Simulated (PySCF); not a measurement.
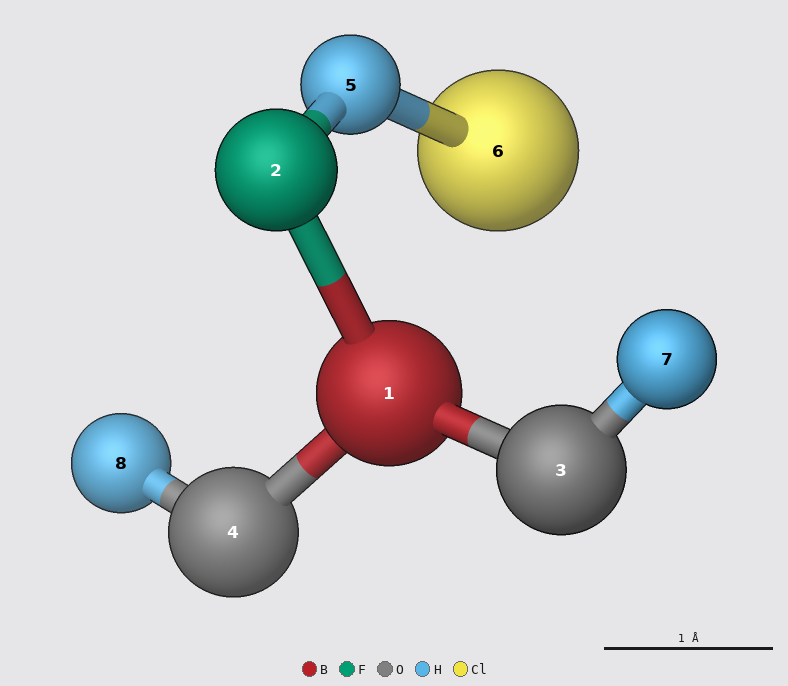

Orthographic view with a scale bar. Computed geometry: PBE0-D4/def2-TZVP saddle-point search.

Reconstruct the coordinates (Å) as seen: x to the right, y up, z towards the viewer, origin at the mean of the atomic positions.

```xyz
8
BClFH3O2
B    0.01  -0.39   0.10
F   -0.66   0.94   0.77
O    1.04  -0.85   0.83
O   -0.92  -1.22  -0.40
H   -0.22   1.45  -0.09
Cl   0.66   1.06  -1.38
H    1.67  -0.19   1.12
H   -1.59  -0.81  -0.95
```

Time and hardware: the run behind this (8 atoms in its input) needed 2.5 min (wall time) on 4 threads of Intel Xeon at 2.5 GHz. The host was shared with other jobs.
